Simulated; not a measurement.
Geometry relaxation, with input and output: HfNH₄SF₃ (part 1 of 2)

- system: HfNH₄SF₃
- method: RKS B3LYP/def2-SVP

The input holds or restrains some coordinates. It belongs to a series of runs on one base structure; here: pulled along the bonds that form and break, towards end A. Figures and captions count atoms from 1; the log counts them from 0 in places.

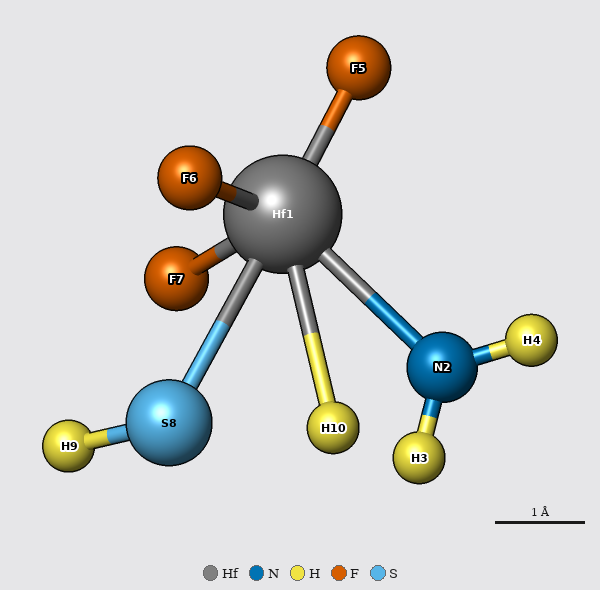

**Figure 1.** The structure as given in the input (ball-and-stick view, seen at a tilt; atoms are numbered from 1 in the order of the input). Sticks mark near contacts. Bond lengths as drawn: F–Hf 1.98 Å, Hf–N 2.56 Å, Hf–S 2.85 Å, H–Hf 2.63 Å, H–N 1.06 Å and H–S 1.40 Å.

## Results in brief

| quantity | value |
| --- | --- |
| outcome | converged under the restraints of the input |
| total energy | −21846.0742 eV |
| mean-field energy | −21846.0742 eV |
| largest force (length of the vector) at the end, held atoms and coordinates included | 1.731 eV/Å |
| hardware | 4 threads of Arm Neoverse V1, 24 GiB of memory available, shared host |
| wall time | 36 s (CPU time 2.3 min) |
| peak memory | 0.33 GiB |

## Input
```yaml
crystal:
  periodic: [false, false, false]
  atoms:
    - { symbol: Hf, position_ang: [0.0, 0.0, 0.0] }
    - { symbol: "N", position_ang: [0.0, 0.0, 2.56] }
    - { symbol: H, position_ang: [-0.877, -0.2713, 3.09] }
    - { symbol: H, position_ang: [0.877, 0.2713, 3.09] }
    - { symbol: F, position_ang: [1.8671, 0.0, -0.6593] }
    - { symbol: F, position_ang: [-0.9326, 1.6157, -0.6593] }
    - { symbol: F, position_ang: [-0.9326, -1.6157, -0.6593] }
    - { symbol: S, position_ang: [-2.7046, 0.0086, 0.8987] }
    - { symbol: H, position_ang: [-3.4627, -0.8627, 0.1074] }
    - { symbol: H, position_ang: [-1.4058, 0.0045, 2.2245] }
basis:
  gaussian: { orbitals: def2-SVP }
hamiltonian:
  xc: b3lyp
relax:
  f_tol: 0.15
  max_steps: 25
  restrain:
    - { distance: [0, 7], at: 3.75, k: 30.0 }
    - { distance: [9, 1], at: 2.26, k: 30.0 }
    - { distance: [0, 1], at: 2.21, k: 30.0 }
    - { distance: [9, 7], at: 1.4, k: 30.0 }
output:
  orbitals: {}
```

Launch command:
```bash
dft run input.yaml --threads 4 --pin off --max-ram 5120MiB --backend cpu --events-out ev --progress --plain --runs-dir out
```

## The program's output
```
The last accepted step is kept in [file] (removed where the run ends without a failure and the disk answers)
Engine: dft, aarch64-unknown-linux-gnu
Functional definition: B3LYP
  parameter a0 = 0.2
  parameter ax = 0.72
  parameter ac = 0.81
  exchange = (1 - a0 - ax)*slater_x + ax*b88_x + a0*exact_x
  correlation = (1 - ac)*vwn_rpa_c + ac*lyp_c
1305 factors; integrals over basis functions are off by at most 3.7e-4 eV
mean field evaluation 1: about -21828.6615 eV, gradient 8.2e1 eV
mean field evaluation 2: about -21722.7730 eV, gradient 2.4e2 eV
mean field evaluation 4: about -21841.4013 eV, gradient 8.6e0 eV
mean field evaluation 8: about -21841.6496 eV, gradient 3.9e-1 eV
mean field evaluation 16: about -21841.6500 eV, gradient 1.1e-4 eV
mean field -21841.64998422 eV, -802.6658321179 hartree, gradient 3.4e-5 eV, S^2 0.000000; 0 other end points of the search recorded, 0 dependent functions left out
the calculation of the forces begins
reference -21841.65031449 eV, -802.6658442553 hartree; 33, 33 occupied and 93, 93 virtual orbitals, 1305 factors
relax step   1: F+E_penalty+E_count = -21841.64998422 eV  Δ(F+E_penalty+E_count) = +0.000e0 eV  max|allowed force component| = 3.219e0 eV/Å  E_restraint = 27.06210422 eV  max|allowed force component, restraints' pulls added| = 3.451e1 eV/Å  Δτ_max = 0.0000 Å  (30 SCF iters, accepted)
  distance Hf 0 - S 7 = 2.8500 Å
  distance H 9 - N 1 = 1.4453 Å
  distance Hf 0 - N 1 = 2.5600 Å
  distance H 9 - S 7 = 1.8560 Å
these checks for a lower state are left out or cut short: starts, cluster_reference, orbital_swaps, neighbouring_geometries, increment
1305 factors; integrals over basis functions are off by at most 4.3e-4 eV
mean field -21842.15125298 eV, -802.6842534052 hartree, gradient 1.3e-5 eV, S^2 0.000000; 0 other end points of the search recorded, 0 dependent functions left out
[... from here on the field's lines of each further geometry are left out, up to the last ...]
relax step   2: F+E_penalty+E_count = -21842.15125298 eV  Δ(F+E_penalty+E_count) = -5.013e-1 eV  max|allowed force component| = 5.124e0 eV/Å  E_restraint = 13.48938452 eV  max|allowed force component, restraints' pulls added| = 2.457e1 eV/Å  Δτ_max = 0.1929 Å  (36 SCF iters, accepted)
relax step   3: F+E_penalty+E_count = -21842.80369603 eV  Δ(F+E_penalty+E_count) = -6.524e-1 eV  max|allowed force component| = 6.198e0 eV/Å  E_restraint = 5.22011243 eV  max|allowed force component, restraints' pulls added| = 1.366e1 eV/Å  Δτ_max = 0.1948 Å  (37 SCF iters, accepted)
relax step   4: F+E_penalty+E_count = -21844.06472228 eV  Δ(F+E_penalty+E_count) = -1.261e0 eV  max|allowed force component| = 4.957e0 eV/Å  E_restraint = 1.07413886 eV  max|allowed force component, restraints' pulls added| = 6.401e0 eV/Å  Δτ_max = 0.1949 Å  (36 SCF iters, accepted)
relax step   5: F+E_penalty+E_count = -21845.32413819 eV  Δ(F+E_penalty+E_count) = -1.259e0 eV  max|allowed force component| = 1.693e0 eV/Å  E_restraint = 0.07208803 eV  max|allowed force component, restraints' pulls added| = 1.794e0 eV/Å  Δτ_max = 0.1948 Å  (34 SCF iters, accepted)
relax step   6: F+E_penalty+E_count = -21845.75361696 eV  Δ(F+E_penalty+E_count) = -4.295e-1 eV  max|allowed force component| = 1.822e0 eV/Å  E_restraint = 0.03699196 eV  max|allowed force component, restraints' pulls added| = 6.350e-1 eV/Å  Δτ_max = 0.1999 Å  (34 SCF iters, accepted)
relax step   7: F+E_penalty+E_count = -21845.86673457 eV  Δ(F+E_penalty+E_count) = -1.131e-1 eV  max|allowed force component| = 1.728e0 eV/Å  E_restraint = 0.05654185 eV  max|allowed force component, restraints' pulls added| = 7.087e-1 eV/Å  Δτ_max = 0.1908 Å  (30 SCF iters, accepted)
relax step   8: F+E_penalty+E_count = -21845.92583330 eV  Δ(F+E_penalty+E_count) = -5.910e-2 eV  max|allowed force component| = 1.671e0 eV/Å  E_restraint = 0.06070484 eV  max|allowed force component, restraints' pulls added| = 9.153e-1 eV/Å  Δτ_max = 0.1977 Å  (30 SCF iters, accepted)
relax step   9: F+E_penalty+E_count = -21845.98291688 eV  Δ(F+E_penalty+E_count) = -5.708e-2 eV  max|allowed force component| = 1.609e0 eV/Å  E_restraint = 0.06074563 eV  max|allowed force component, restraints' pulls added| = 8.560e-1 eV/Å  Δτ_max = 0.1940 Å  (30 SCF iters, accepted)
relax step  10: F+E_penalty+E_count = -21846.04129454 eV  Δ(F+E_penalty+E_count) = -5.838e-2 eV  max|allowed force component| = 1.749e0 eV/Å  E_restraint = 0.05270653 eV  max|allowed force component, restraints' pulls added| = 2.844e-1 eV/Å  Δτ_max = 0.2000 Å  (30 SCF iters, accepted)
relax step  11: F+E_penalty+E_count = -21846.04961514 eV  Δ(F+E_penalty+E_count) = -8.321e-3 eV  max|allowed force component| = 1.561e0 eV/Å  E_restraint = 0.04520598 eV  max|allowed force component, restraints' pulls added| = 3.190e-1 eV/Å  Δτ_max = 0.2000 Å  (35 SCF iters, accepted)
the calculation of the forces begins
reference -21846.07420240 eV, -802.8284191371 hartree; 33, 33 occupied and 93, 93 virtual orbitals, 1305 factors
relax step  12: F+E_penalty+E_count = -21846.07386725 eV  Δ(F+E_penalty+E_count) = -2.425e-2 eV  max|allowed force component| = 1.689e0 eV/Å  E_restraint = 0.04974110 eV  max|allowed force component, restraints' pulls added| = 8.046e-2 eV/Å  Δτ_max = 0.1257 Å  (29 SCF iters, accepted)
```

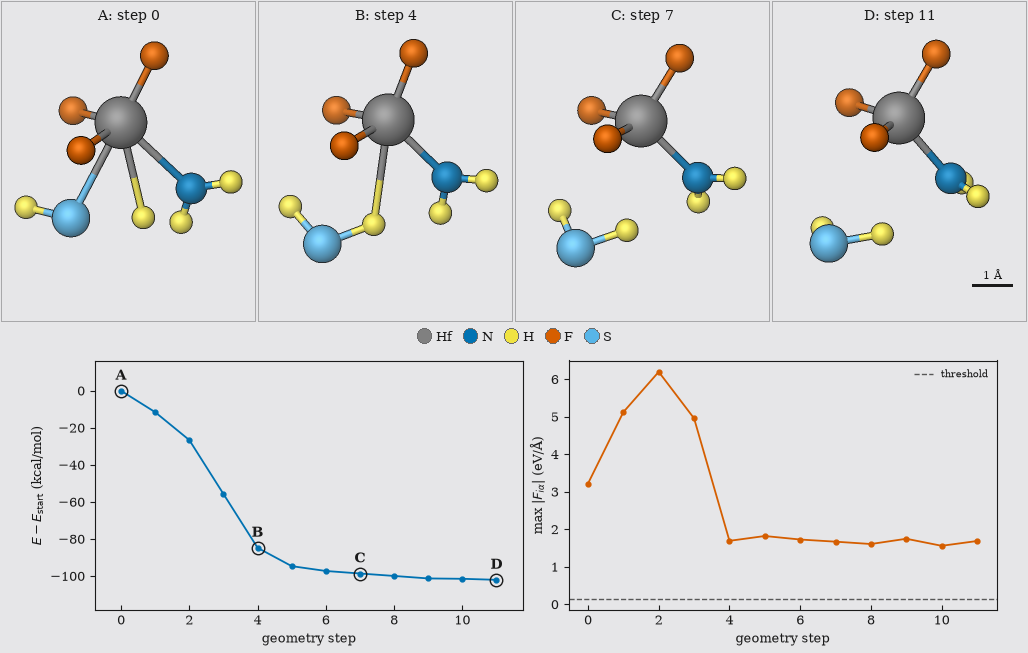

**Figure 2.** Frames of the restrained relaxation (ball-and-stick view, seen at an oblique angle) above the curves, on which the letters mark them (the first geometry is step 0 here and step 1 in the log).

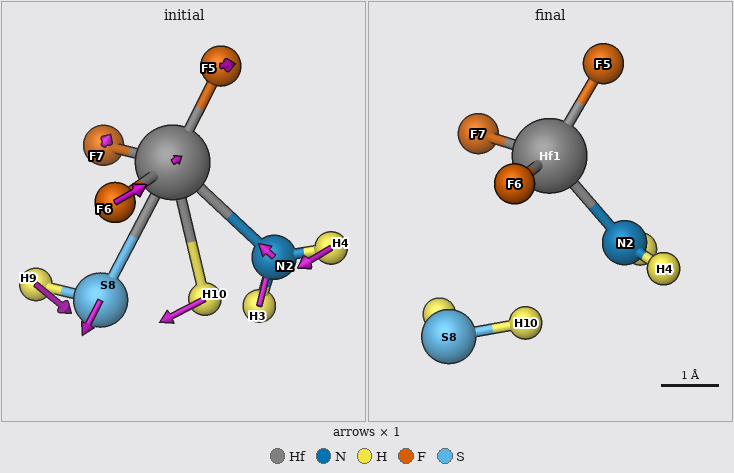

**Figure 3.** Before (left) and after (right) the restrained relaxation, at one scale (ball-and-stick view, seen at an oblique angle). The pink arrows give the displacements, at true length. The energy falls by 102.0 kcal/mol in 11 geometry steps. Largest force component: 3.2 eV/Å at the start, 1.7 eV/Å at the end. The atom that moves furthest after the best rigid fit is H3 (1.11 Å). By element the largest moves are H 1.11 Å, S 0.73 Å, F 0.71 Å, N 0.39 Å, Hf 0.22 Å. Distances before and after: Hf1–S8 2.850 → 3.744 Å, S8–H10 1.856 → 1.385 Å, Hf1–H10 2.631 → 3.092 Å, Hf1–N2 2.560 → 2.155 Å. New bonds form: S8–H10 (1.86 → 1.39 Å). Bonds break: Hf1–S8 (2.85 → 3.74 Å). Among the angles that change: H3–N2–H4 120.0° → 108.4°, F6–Hf1–F7 109.5° → 119.7°, F5–Hf1–F6 109.5° → 105.0°. (Atoms are counted from 1 in the order of the input.)

```
  distance Hf 0 - S 7 = 3.7441 Å
  distance H 9 - N 1 = 2.2634 Å
  distance Hf 0 - N 1 = 2.1548 Å
  distance H 9 - S 7 = 1.3852 Å
1305 factors; integrals over basis functions are off by at most 6.5e-4 eV
mean field -21846.07386725 eV, -802.8284068209 hartree, gradient 1.3e-5 eV, S^2 0.000000; 1 other end points of the search recorded, 0 dependent functions left out
the calculation of the forces begins
reference -21846.07420240 eV, -802.8284191371 hartree; 33, 33 occupied and 93, 93 virtual orbitals, 1305 factors
Total energy: -21846.07420240 eV, -802.8284191371 hartree
Atom 0 at     0.206972     0.029238     0.027068 Å, force    -0.370253    -0.095910     1.688675 eV/Å
Atom 1 at    -0.017645    -0.063284     2.168103 Å, force     0.279341     0.034517    -1.666220 eV/Å
Atom 2 at    -0.058843    -0.933222     2.699162 Å, force     0.009824    -0.004331     0.024661 eV/Å
Atom 3 at     0.260436     0.686466     2.800964 Å, force    -0.014109     0.020983     0.031200 eV/Å
Atom 4 at     2.047124    -0.161237    -0.459495 Å, force     0.050375     0.011068     0.029564 eV/Å
Atom 5 at    -0.277976     1.789757    -0.544192 Å, force     0.000081     0.080458    -0.054118 eV/Å
Atom 6 at    -0.661007    -1.492830    -0.748025 Å, force    -0.013401    -0.052485    -0.031643 eV/Å
Atom 7 at    -3.376770     0.222231     1.093685 Å, force     0.468324     0.010996     0.208015 eV/Å
Atom 8 at    -3.444458    -1.129119     1.057670 Å, force     0.007511     0.016142     0.000264 eV/Å
Atom 9 at    -2.249033     0.202400     1.897762 Å, force    -0.417694    -0.021437    -0.230399 eV/Å
Dipole moment:     0.051453    -0.204894     0.577055 e Å
```

## Trajectory as extended XYZ (Å, eV, eV/Å), 12 frames, from step=1 to step=12
```
10
Properties=species:S:1:pos:R:3:forces:R:3 step=1 energy=-21841.64998
Hf    0.0000    0.0000    0.0000   -2.7664  -0.1357   1.2335
N     0.0000    0.0000    2.5600   -0.2209  -0.5681  -3.2191
H    -0.8770   -0.2713    3.0900    2.3201  -0.9395   1.9636
H     0.8770    0.2713    3.0900   -1.9532   0.1891   0.0207
F     1.8671    0.0000   -0.6593   -1.2942   0.0161   0.5726
F    -0.9326    1.6157   -0.6593    1.9654  -1.1102   0.0608
F    -0.9326   -1.6157   -0.6593    1.7912   1.0939  -0.0392
S    -2.7046    0.0086    0.8987    0.2111   1.2167   0.8537
H    -3.4627   -0.8627    0.1074    1.1075  -0.3660   1.1658
H    -1.4058    0.0045    2.2245   -1.1606   0.6037  -2.6123
```
